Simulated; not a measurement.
**Run report: CH6BFO, molecular dynamics (part 1 of 3)**

CH6BFO, computed with RKS PBE0/def2-mTZVP.

It belongs to a series of runs on one base structure; here: dynamics from the highest image of the converged band. Figures and captions count atoms from 1; the log counts them from 0 in places.

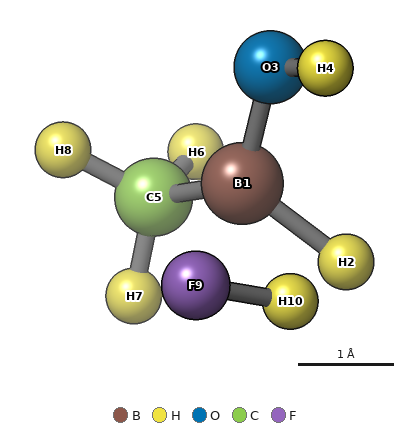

Figure 1. The input geometry (ball-and-stick view, seen at a tilt; atoms are numbered from 1 in the order of the input). Bond lengths as drawn: B–C 1.56 Å, B–H 1.37 Å, B–O 1.36 Å, C–H 1.09 Å, F–H 1.16 Å and H–O 0.96 Å.

**The input**
```yaml
crystal:
  periodic: [false, false, false]
  atoms:
    - { symbol: B, position_ang: [-0.042936, 0.055186, -0.100225] }
    - { symbol: H, position_ang: [-0.092561, -0.166809, 1.252525] }
    - { symbol: O, position_ang: [1.012742, -0.564271, -0.701411] }
    - { symbol: H, position_ang: [1.850805, -0.498791, -0.233905] }
    - { symbol: C, position_ang: [-1.463041, 0.046581, -0.744786] }
    - { symbol: H, position_ang: [-1.855098, -0.972722, -0.808891] }
    - { symbol: H, position_ang: [-2.185345, 0.649199, -0.191375] }
    - { symbol: H, position_ang: [-1.411409, 0.436532, -1.765751] }
    - { symbol: F, position_ang: [0.38131, 1.63963, 0.362598] }
    - { symbol: H, position_ang: [0.156033, 0.825764, 1.16102] }
basis:
  gaussian: { orbitals: def2-mTZVP }
hamiltonian:
  xc: pbe0
md:
  timestep: 0.5
  n_steps: 200
  ensemble: nve
  temperature: 100.0
  initial_velocities: maxwell_boltzmann
  seed: 10624
```

Run on 2 threads of Arm Neoverse V2, 24 GiB of memory available, shared host.

Launched with:
```bash
dft run input.yaml --threads 2 --pin off --max-ram 3072MiB --backend cpu --events-out ev --progress --plain --runs-dir out
```

**The program's output**
```
Engine: dft, aarch64-unknown-linux-gnu
Functional definition: PBE0
  parameter a = 0.25
  parameter kappa = 0.804
  parameter beta = 0.06672455060314922
  exchange = (1 - a)*pbe_x(kappa = kappa, mu = beta*pi^2/3) + a*exact_x
  correlation = pbe_c(beta = beta)
1006 factors; integrals over basis functions are off by at most 7.2e-4 eV
mean field evaluation 1: about -6562.0500 eV, gradient 6.8e1 eV
mean field evaluation 2: about -6555.5051 eV, gradient 8.9e1 eV
mean field evaluation 4: about -6570.5547 eV, gradient 3.4e0 eV
mean field evaluation 8: about -6570.6268 eV, gradient 3.8e-1 eV
mean field evaluation 16: about -6570.6271 eV, gradient 8.0e-5 eV
mean field -6570.62706193 eV, -241.4660907949 hartree, gradient 8.0e-5 eV, S^2 0.000000; 0 other end points of the search recorded, 0 dependent functions left out
the calculation of the forces begins
reference -6570.62709172 eV, -241.4660918899 hartree; 17, 17 occupied and 82, 82 virtual orbitals, 1006 factors
md step     0: t =     0.00 fs  T =   100.0 K  F+E_penalty+E_count = -6570.62706193 eV  E_kin = 0.103408 eV  conserved = -6570.52365393 eV  (25 SCF iters)
these checks for a lower state are left out or cut short: starts, cluster_reference, orbital_swaps, neighbouring_geometries, increment
1006 factors; integrals over basis functions are off by at most 7.1e-4 eV
mean field -6570.62556102 eV, -241.4660356374 hartree, gradient 1.2e-5 eV, S^2 0.000000; 0 other end points of the search recorded, 0 dependent functions left out
the calculation of the forces begins
reference -6570.62559081 eV, -241.4660367321 hartree; 17, 17 occupied and 82, 82 virtual orbitals, 1006 factors
md step     1: t =     0.50 fs  T =    98.6 K  F+E_penalty+E_count = -6570.62556102 eV  E_kin = 0.101924 eV  conserved = -6570.52363730 eV  (24 SCF iters)
[... from here on the SCF iterations and repeated set-up lines of each step are left out, up to the last step ...]
md step     2: t =     1.00 fs  T =    94.5 K  F+E_penalty+E_count = -6570.62130213 eV  E_kin = 0.097708 eV  conserved = -6570.52359425 eV  (24 SCF iters)
md step     3: t =     1.50 fs  T =    88.4 K  F+E_penalty+E_count = -6570.61495774 eV  E_kin = 0.091422 eV  conserved = -6570.52353597 eV  (24 SCF iters)
md step     4: t =     2.00 fs  T =    81.2 K  F+E_penalty+E_count = -6570.60743915 eV  E_kin = 0.083962 eV  conserved = -6570.52347761 eV  (24 SCF iters)
md step     5: t =     2.50 fs  T =    73.7 K  F+E_penalty+E_count = -6570.59966267 eV  E_kin = 0.076230 eV  conserved = -6570.52343253 eV  (23 SCF iters)
md step     6: t =     3.00 fs  T =    66.7 K  F+E_penalty+E_count = -6570.59234201 eV  E_kin = 0.068934 eV  conserved = -6570.52340764 eV  (24 SCF iters)
md step     7: t =     3.50 fs  T =    60.4 K  F+E_penalty+E_count = -6570.58587899 eV  E_kin = 0.062477 eV  conserved = -6570.52340167 eV  (24 SCF iters)
md step     8: t =     4.00 fs  T =    55.1 K  F+E_penalty+E_count = -6570.58038059 eV  E_kin = 0.056974 eV  conserved = -6570.52340695 eV  (24 SCF iters)
md step     9: t =     4.50 fs  T =    50.6 K  F+E_penalty+E_count = -6570.57577487 eV  E_kin = 0.052361 eV  conserved = -6570.52341376 eV  (25 SCF iters)
md step    10: t =     5.00 fs  T =    46.9 K  F+E_penalty+E_count = -6570.57196043 eV  E_kin = 0.048546 eV  conserved = -6570.52341472 eV  (24 SCF iters)
md step    11: t =     5.50 fs  T =    44.0 K  F+E_penalty+E_count = -6570.56892212 eV  E_kin = 0.045515 eV  conserved = -6570.52340723 eV  (24 SCF iters)
md step    12: t =     6.00 fs  T =    42.0 K  F+E_penalty+E_count = -6570.56677341 eV  E_kin = 0.043380 eV  conserved = -6570.52339355 eV  (24 SCF iters)
md step    13: t =     6.50 fs  T =    40.9 K  F+E_penalty+E_count = -6570.56572330 eV  E_kin = 0.042344 eV  conserved = -6570.52337905 eV  (23 SCF iters)
md step    14: t =     7.00 fs  T =    41.2 K  F+E_penalty+E_count = -6570.56599370 eV  E_kin = 0.042624 eV  conserved = -6570.52336980 eV  (23 SCF iters)
md step    15: t =     7.50 fs  T =    42.9 K  F+E_penalty+E_count = -6570.56772399 eV  E_kin = 0.044353 eV  conserved = -6570.52337055 eV  (23 SCF iters)
md step    16: t =     8.00 fs  T =    45.9 K  F+E_penalty+E_count = -6570.57089579 eV  E_kin = 0.047512 eV  conserved = -6570.52338341 eV  (23 SCF iters)
md step    17: t =     8.50 fs  T =    50.2 K  F+E_penalty+E_count = -6570.57529919 eV  E_kin = 0.051892 eV  conserved = -6570.52340731 eV  (24 SCF iters)
md step    18: t =     9.00 fs  T =    55.2 K  F+E_penalty+E_count = -6570.58054955 eV  E_kin = 0.057111 eV  conserved = -6570.52343820 eV  (25 SCF iters)
md step    19: t =     9.50 fs  T =    60.6 K  F+E_penalty+E_count = -6570.58615328 eV  E_kin = 0.062684 eV  conserved = -6570.52346947 eV  (24 SCF iters)
md step    20: t =    10.00 fs  T =    65.9 K  F+E_penalty+E_count = -6570.59161280 eV  E_kin = 0.068120 eV  conserved = -6570.52349325 eV  (27 SCF iters)
md step    21: t =    10.50 fs  T =    70.6 K  F+E_penalty+E_count = -6570.59655182 eV  E_kin = 0.073050 eV  conserved = -6570.52350201 eV  (24 SCF iters)
md step    22: t =    11.00 fs  T =    74.8 K  F+E_penalty+E_count = -6570.60083325 eV  E_kin = 0.077342 eV  conserved = -6570.52349079 eV  (25 SCF iters)
md step    23: t =    11.50 fs  T =    78.5 K  F+E_penalty+E_count = -6570.60463537 eV  E_kin = 0.081176 eV  conserved = -6570.52345941 eV  (25 SCF iters)
md step    24: t =    12.00 fs  T =    82.2 K  F+E_penalty+E_count = -6570.60845387 eV  E_kin = 0.085041 eV  conserved = -6570.52341317 eV  (25 SCF iters)
md step    25: t =    12.50 fs  T =    86.7 K  F+E_penalty+E_count = -6570.61301751 eV  E_kin = 0.089656 eV  conserved = -6570.52336188 eV  (25 SCF iters)
md step    26: t =    13.00 fs  T =    92.7 K  F+E_penalty+E_count = -6570.61913669 eV  E_kin = 0.095820 eV  conserved = -6570.52331622 eV  (25 SCF iters)
md step    27: t =    13.50 fs  T =   100.8 K  F+E_penalty+E_count = -6570.62753909 eV  E_kin = 0.104256 eV  conserved = -6570.52328351 eV  (26 SCF iters)
md step    28: t =    14.00 fs  T =   111.7 K  F+E_penalty+E_count = -6570.63875805 eV  E_kin = 0.115493 eV  conserved = -6570.52326479 eV  (26 SCF iters)
md step    29: t =    14.50 fs  T =   125.6 K  F+E_penalty+E_count = -6570.65311900 eV  E_kin = 0.129864 eV  conserved = -6570.52325481 eV  (32 SCF iters)
md step    30: t =    15.00 fs  T =   142.7 K  F+E_penalty+E_count = -6570.67082343 eV  E_kin = 0.147578 eV  conserved = -6570.52324503 eV  (32 SCF iters)
md step    31: t =    15.50 fs  T =   163.3 K  F+E_penalty+E_count = -6570.69208386 eV  E_kin = 0.168855 eV  conserved = -6570.52322846 eV  (32 SCF iters)
md step    32: t =    16.00 fs  T =   187.6 K  F+E_penalty+E_count = -6570.71723993 eV  E_kin = 0.194037 eV  conserved = -6570.52320312 eV  (32 SCF iters)
md step    33: t =    16.50 fs  T =   216.3 K  F+E_penalty+E_count = -6570.74680020 eV  E_kin = 0.223626 eV  conserved = -6570.52317371 eV  (32 SCF iters)
md step    34: t =    17.00 fs  T =   249.7 K  F+E_penalty+E_count = -6570.78138812 eV  E_kin = 0.258239 eV  conserved = -6570.52314879 eV  (30 SCF iters)
md step    35: t =    17.50 fs  T =   288.7 K  F+E_penalty+E_count = -6570.82162424 eV  E_kin = 0.298488 eV  conserved = -6570.52313667 eV  (31 SCF iters)
md step    36: t =    18.00 fs  T =   333.5 K  F+E_penalty+E_count = -6570.86801249 eV  E_kin = 0.344874 eV  conserved = -6570.52313886 eV  (31 SCF iters)
md step    37: t =    18.50 fs  T =   384.7 K  F+E_penalty+E_count = -6570.92091853 eV  E_kin = 0.397772 eV  conserved = -6570.52314648 eV  (30 SCF iters)
md step    38: t =    19.00 fs  T =   442.5 K  F+E_penalty+E_count = -6570.98068471 eV  E_kin = 0.457540 eV  conserved = -6570.52314458 eV  (30 SCF iters)
md step    39: t =    19.50 fs  T =   507.4 K  F+E_penalty+E_count = -6571.04781036 eV  E_kin = 0.524684 eV  conserved = -6570.52312633 eV  (27 SCF iters)
md step    40: t =    20.00 fs  T =   580.1 K  F+E_penalty+E_count = -6571.12298711 eV  E_kin = 0.599877 eV  conserved = -6570.52310983 eV  (30 SCF iters)
md step    41: t =    20.50 fs  T =   661.1 K  F+E_penalty+E_count = -6571.20676814 eV  E_kin = 0.683631 eV  conserved = -6570.52313684 eV  (31 SCF iters)
md step    42: t =    21.00 fs  T =   750.1 K  F+E_penalty+E_count = -6571.29892637 eV  E_kin = 0.775685 eV  conserved = -6570.52324153 eV  (30 SCF iters)
md step    43: t =    21.50 fs  T =   845.7 K  F+E_penalty+E_count = -6571.39797094 eV  E_kin = 0.874559 eV  conserved = -6570.52341227 eV  (31 SCF iters)
md step    44: t =    22.00 fs  T =   945.5 K  F+E_penalty+E_count = -6571.50136193 eV  E_kin = 0.977772 eV  conserved = -6570.52358944 eV  (30 SCF iters)
md step    45: t =    22.50 fs  T =  1047.0 K  F+E_penalty+E_count = -6571.60643654 eV  E_kin = 1.082728 eV  conserved = -6570.52370809 eV  (30 SCF iters)
md step    46: t =    23.00 fs  T =  1148.5 K  F+E_penalty+E_count = -6571.71141606 eV  E_kin = 1.187671 eV  conserved = -6570.52374526 eV  (30 SCF iters)
md step    47: t =    23.50 fs  T =  1249.5 K  F+E_penalty+E_count = -6571.81578688 eV  E_kin = 1.292055 eV  conserved = -6570.52373210 eV  (30 SCF iters)
md step    48: t =    24.00 fs  T =  1350.1 K  F+E_penalty+E_count = -6571.91985512 eV  E_kin = 1.396125 eV  conserved = -6570.52372972 eV  (30 SCF iters)
md step    49: t =    24.50 fs  T =  1450.6 K  F+E_penalty+E_count = -6572.02381653 eV  E_kin = 1.500022 eV  conserved = -6570.52379484 eV  (30 SCF iters)
md step    50: t =    25.00 fs  T =  1550.1 K  F+E_penalty+E_count = -6572.12687285 eV  E_kin = 1.602919 eV  conserved = -6570.52395374 eV  (30 SCF iters)
md step    51: t =    25.50 fs  T =  1646.5 K  F+E_penalty+E_count = -6572.22681428 eV  E_kin = 1.702624 eV  conserved = -6570.52419021 eV  (30 SCF iters)
md step    52: t =    26.00 fs  T =  1736.6 K  F+E_penalty+E_count = -6572.32026692 eV  E_kin = 1.795818 eV  conserved = -6570.52444848 eV  (30 SCF iters)
md step    53: t =    26.50 fs  T =  1817.0 K  F+E_penalty+E_count = -6572.40356809 eV  E_kin = 1.878918 eV  conserved = -6570.52464985 eV  (30 SCF iters)
md step    54: t =    27.00 fs  T =  1885.0 K  F+E_penalty+E_count = -6572.47396995 eV  E_kin = 1.949237 eV  conserved = -6570.52473287 eV  (30 SCF iters)
md step    55: t =    27.50 fs  T =  1939.7 K  F+E_penalty+E_count = -6572.53054363 eV  E_kin = 2.005841 eV  conserved = -6570.52470258 eV  (30 SCF iters)
md step    56: t =    28.00 fs  T =  1981.9 K  F+E_penalty+E_count = -6572.57407046 eV  E_kin = 2.049428 eV  conserved = -6570.52464248 eV  (30 SCF iters)
md step    57: t =    28.50 fs  T =  2012.6 K  F+E_penalty+E_count = -6572.60579245 eV  E_kin = 2.081141 eV  conserved = -6570.52465161 eV  (26 SCF iters)
md step    58: t =    29.00 fs  T =  2032.0 K  F+E_penalty+E_count = -6572.62596057 eV  E_kin = 2.101211 eV  conserved = -6570.52474975 eV  (30 SCF iters)
md step    59: t =    29.50 fs  T =  2039.2 K  F+E_penalty+E_count = -6572.63354755 eV  E_kin = 2.108697 eV  conserved = -6570.52485029 eV  (30 SCF iters)
md step    60: t =    30.00 fs  T =  2033.4 K  F+E_penalty+E_count = -6572.62751476 eV  E_kin = 2.102681 eV  conserved = -6570.52483330 eV  (30 SCF iters)
md step    61: t =    30.50 fs  T =  2015.3 K  F+E_penalty+E_count = -6572.60858234 eV  E_kin = 2.083944 eV  conserved = -6570.52463850 eV  (30 SCF iters)
md step    62: t =    31.00 fs  T =  1988.1 K  F+E_penalty+E_count = -6572.58013234 eV  E_kin = 2.055837 eV  conserved = -6570.52429578 eV  (30 SCF iters)
md step    63: t =    31.50 fs  T =  1957.2 K  F+E_penalty+E_count = -6572.54774983 eV  E_kin = 2.023855 eV  conserved = -6570.52389495 eV  (30 SCF iters)
md step    64: t =    32.00 fs  T =  1928.6 K  F+E_penalty+E_count = -6572.51783024 eV  E_kin = 1.994292 eV  conserved = -6570.52353873 eV  (30 SCF iters)
md step    65: t =    32.50 fs  T =  1907.7 K  F+E_penalty+E_count = -6572.49597623 eV  E_kin = 1.972669 eV  conserved = -6570.52330709 eV  (30 SCF iters)
md step    66: t =    33.00 fs  T =  1897.8 K  F+E_penalty+E_count = -6572.48575038 eV  E_kin = 1.962512 eV  conserved = -6570.52323810 eV  (30 SCF iters)
md step    67: t =    33.50 fs  T =  1900.0 K  F+E_penalty+E_count = -6572.48809985 eV  E_kin = 1.964779 eV  conserved = -6570.52332050 eV  (30 SCF iters)
md step    68: t =    34.00 fs  T =  1912.9 K  F+E_penalty+E_count = -6572.50157441 eV  E_kin = 1.978077 eV  conserved = -6570.52349718 eV  (30 SCF iters)
md step    69: t =    34.50 fs  T =  1933.6 K  F+E_penalty+E_count = -6572.52323999 eV  E_kin = 1.999547 eV  conserved = -6570.52369298 eV  (30 SCF iters)
md step    70: t =    35.00 fs  T =  1959.2 K  F+E_penalty+E_count = -6572.54982291 eV  E_kin = 2.025958 eV  conserved = -6570.52386498 eV  (30 SCF iters)
md step    71: t =    35.50 fs  T =  1986.6 K  F+E_penalty+E_count = -6572.57834529 eV  E_kin = 2.054311 eV  conserved = -6570.52403462 eV  (30 SCF iters)
md step    72: t =    36.00 fs  T =  2013.0 K  F+E_penalty+E_count = -6572.60581993 eV  E_kin = 2.081564 eV  conserved = -6570.52425590 eV  (30 SCF iters)
md step    73: t =    36.50 fs  T =  2034.6 K  F+E_penalty+E_count = -6572.62850561 eV  E_kin = 2.103972 eV  conserved = -6570.52453325 eV  (30 SCF iters)
md step    74: t =    37.00 fs  T =  2047.3 K  F+E_penalty+E_count = -6572.64189419 eV  E_kin = 2.117112 eV  conserved = -6570.52478250 eV  (30 SCF iters)
md step    75: t =    37.50 fs  T =  2047.3 K  F+E_penalty+E_count = -6572.64197300 eV  E_kin = 2.117085 eV  conserved = -6570.52488846 eV  (26 SCF iters)
md step    76: t =    38.00 fs  T =  2032.9 K  F+E_penalty+E_count = -6572.62693976 eV  E_kin = 2.102144 eV  conserved = -6570.52479605 eV  (30 SCF iters)
md step    77: t =    38.50 fs  T =  2005.2 K  F+E_penalty+E_count = -6572.59804993 eV  E_kin = 2.073507 eV  conserved = -6570.52454337 eV  (30 SCF iters)
md step    78: t =    39.00 fs  T =  1967.8 K  F+E_penalty+E_count = -6572.55907904 eV  E_kin = 2.034856 eV  conserved = -6570.52422288 eV  (30 SCF iters)
md step    79: t =    39.50 fs  T =  1925.4 K  F+E_penalty+E_count = -6572.51489966 eV  E_kin = 1.990969 eV  conserved = -6570.52393091 eV  (30 SCF iters)
md step    80: t =    40.00 fs  T =  1882.1 K  F+E_penalty+E_count = -6572.46996070 eV  E_kin = 1.946228 eV  conserved = -6570.52373224 eV  (30 SCF iters)
md step    81: t =    40.50 fs  T =  1840.9 K  F+E_penalty+E_count = -6572.42725315 eV  E_kin = 1.903610 eV  conserved = -6570.52364362 eV  (30 SCF iters)
md step    82: t =    41.00 fs  T =  1803.0 K  F+E_penalty+E_count = -6572.38803686 eV  E_kin = 1.864403 eV  conserved = -6570.52363414 eV  (30 SCF iters)
md step    83: t =    41.50 fs  T =  1768.4 K  F+E_penalty+E_count = -6572.35234636 eV  E_kin = 1.828712 eV  conserved = -6570.52363442 eV  (30 SCF iters)
md step    84: t =    42.00 fs  T =  1737.3 K  F+E_penalty+E_count = -6572.32007283 eV  E_kin = 1.796500 eV  conserved = -6570.52357261 eV  (30 SCF iters)
md step    85: t =    42.50 fs  T =  1710.4 K  F+E_penalty+E_count = -6572.29206326 eV  E_kin = 1.768640 eV  conserved = -6570.52342353 eV  (30 SCF iters)
md step    86: t =    43.00 fs  T =  1689.7 K  F+E_penalty+E_count = -6572.27048046 eV  E_kin = 1.747237 eV  conserved = -6570.52324316 eV  (30 SCF iters)
md step    87: t =    43.50 fs  T =  1677.6 K  F+E_penalty+E_count = -6572.25794252 eV  E_kin = 1.734799 eV  conserved = -6570.52314355 eV  (30 SCF iters)
md step    88: t =    44.00 fs  T =  1675.6 K  F+E_penalty+E_count = -6572.25587352 eV  E_kin = 1.732673 eV  conserved = -6570.52320092 eV  (31 SCF iters)
md step    89: t =    44.50 fs  T =  1682.7 K  F+E_penalty+E_count = -6572.26340379 eV  E_kin = 1.740020 eV  conserved = -6570.52338379 eV  (31 SCF iters)
md step    90: t =    45.00 fs  T =  1696.4 K  F+E_penalty+E_count = -6572.27781923 eV  E_kin = 1.754232 eV  conserved = -6570.52358713 eV  (30 SCF iters)
md step    91: t =    45.50 fs  T =  1714.0 K  F+E_penalty+E_count = -6572.29610342 eV  E_kin = 1.772381 eV  conserved = -6570.52372269 eV  (31 SCF iters)
md step    92: t =    46.00 fs  T =  1733.4 K  F+E_penalty+E_count = -6572.31625946 eV  E_kin = 1.792485 eV  conserved = -6570.52377402 eV  (31 SCF iters)
md step    93: t =    46.50 fs  T =  1754.0 K  F+E_penalty+E_count = -6572.33757823 eV  E_kin = 1.813795 eV  conserved = -6570.52378363 eV  (27 SCF iters)
md step    94: t =    47.00 fs  T =  1775.7 K  F+E_penalty+E_count = -6572.36000110 eV  E_kin = 1.836192 eV  conserved = -6570.52380862 eV  (31 SCF iters)
md step    95: t =    47.50 fs  T =  1798.1 K  F+E_penalty+E_count = -6572.38321848 eV  E_kin = 1.859331 eV  conserved = -6570.52388781 eV  (31 SCF iters)
md step    96: t =    48.00 fs  T =  1820.0 K  F+E_penalty+E_count = -6572.40603494 eV  E_kin = 1.882007 eV  conserved = -6570.52402812 eV  (31 SCF iters)
md step    97: t =    48.50 fs  T =  1839.4 K  F+E_penalty+E_count = -6572.42625760 eV  E_kin = 1.902058 eV  conserved = -6570.52419956 eV  (31 SCF iters)
md step    98: t =    49.00 fs  T =  1853.7 K  F+E_penalty+E_count = -6572.44117908 eV  E_kin = 1.916836 eV  conserved = -6570.52434283 eV  (31 SCF iters)
md step    99: t =    49.50 fs  T =  1860.7 K  F+E_penalty+E_count = -6572.44852068 eV  E_kin = 1.924128 eV  conserved = -6570.52439263 eV  (31 SCF iters)
md step   100: t =    50.00 fs  T =  1859.7 K  F+E_penalty+E_count = -6572.44743816 eV  E_kin = 1.923118 eV  conserved = -6570.52432055 eV  (32 SCF iters)
md step   101: t =    50.50 fs  T =  1851.7 K  F+E_penalty+E_count = -6572.43893405 eV  E_kin = 1.914761 eV  conserved = -6570.52417334 eV  (31 SCF iters)
md step   102: t =    51.00 fs  T =  1838.4 K  F+E_penalty+E_count = -6572.42514568 eV  E_kin = 1.901091 eV  conserved = -6570.52405504 eV  (31 SCF iters)
md step   103: t =    51.50 fs  T =  1821.7 K  F+E_penalty+E_count = -6572.40780680 eV  E_kin = 1.883761 eV  conserved = -6570.52404573 eV  (31 SCF iters)
md step   104: t =    52.00 fs  T =  1801.6 K  F+E_penalty+E_count = -6572.38709050 eV  E_kin = 1.862966 eV  conserved = -6570.52412443 eV  (31 SCF iters)
md step   105: t =    52.50 fs  T =  1777.2 K  F+E_penalty+E_count = -6572.36192821 eV  E_kin = 1.837744 eV  conserved = -6570.52418424 eV  (31 SCF iters)
```

Cost: the PBE0/def2-mTZVP dynamics run behind this (10 atoms in its input) took 5.3 min of wall time on 2 threads of Arm Neoverse V2. The machine was shared, so the time is rough. The program was a development build.
